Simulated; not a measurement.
# Formation energy of H_i in Cu₂O

An H interstitial, placed at a bond centre next to O (H_i) in Cu₂O (Pn3̄m), in a supercell of 96 atoms. The energies are r²SCAN results of an electronic-structure code, at geometries from PBEsol. Formation energies are given with chemical potentials of the pure elements. Each straight piece belongs to one charge state, whose charge is the slope; dots mark the transition levels.

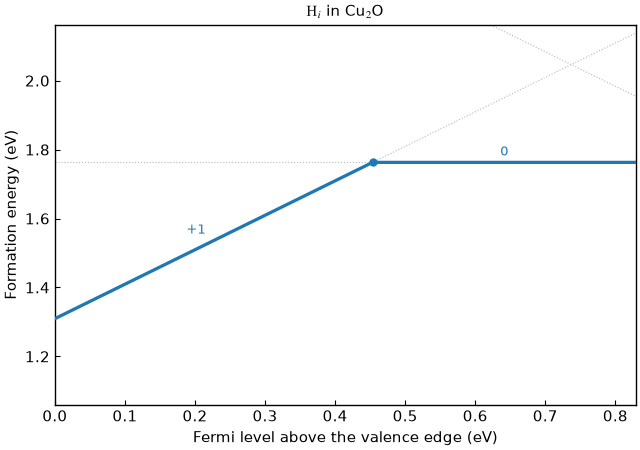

From the valence edge to the conduction edge the lowest charge state goes +1 → 0. The transition level is ε(+1/0) = 0.45 eV above the valence edge. ε(0/−1) lies less than 0.2 eV outside the gap, too little to rule it out inside.

Charge states from +1 to −1 were run. Only this site was run; in some charge states another one may be lower. Charged states carry corrections for the periodic images and the potential's zero, of up to 0.18 eV. The gap is 0.83 eV in r²SCAN, as a rule still less than the measured one. The chemical potential of H is that of the pure element; where a compound with the host's elements holds it more firmly, the true limit is lower, which raises all these energies alike and leaves the levels alone.

Unless a measurement is named, the values are calculated.

Measured cost of this study's runs, whether or not they are used above, on shared hosts:

| run | level | formula | atoms | charge | k-mesh | cutoff | hardware | wall time |
| --- | --- | --- | --- | --- | --- | --- | --- | --- |
| SCF | r2SCAN | Cu64HO32 | 97 | -1 | 1×1×1 | 500 eV | 1 × NVIDIA GB200 (shared by up to 2 runs) with 32 threads of Arm Neoverse V2 | 5.3 s |
| SCF and fields at the nuclei | r2SCAN, spin-polarised | Cu64HO32 | 97 | 0 | 1×1×1 | 500 eV | 1 × NVIDIA GB200 (shared by up to 2 runs) with 32 threads of Arm Neoverse V2 | 11 s |
| SCF | r2SCAN | Cu64HO32 | 97 | +1 | 1×1×1 | 500 eV | 1 × NVIDIA GB200 (shared by up to 2 runs) with 32 threads of Arm Neoverse V2 | 5.5 s |
| SCF and fields at the nuclei | r2SCAN, spin-polarised | Cu64HO32 | 97 | -1 | 1×1×1 | 500 eV | 1 × NVIDIA GB200 (shared by up to 2 runs) with 32 threads of Arm Neoverse V2 | 12 s |
| SCF and fields at the nuclei | r2SCAN, spin-polarised | Cu64HO32 | 97 | +1 | 1×1×1 | 500 eV | 1 × NVIDIA GB200 (shared by up to 2 runs) with 32 threads of Arm Neoverse V2 | 14 s |
| SCF | r2SCAN | Cu2O | 12 | 0 | 2×2×2 | 500 eV | 1 × NVIDIA GB200 (shared by up to 2 runs) with 32 threads of Arm Neoverse V2 | 1.8 s |
| SCF and bands | r2SCAN | Cu2O | 6 | 0 | 7×7×7 | 500 eV | 1 × NVIDIA GB200 (shared by up to 2 runs) with 32 threads of Arm Neoverse V2 | 2.9 s |
| place-levels (post-processing) | r2SCAN | Cu64HO32 | 97 | 0 | – | – | 32 threads of Arm Neoverse V2 | 0.35 s |

Each time is that of one step. Some steps read the files of earlier runs, which need not all be listed here.
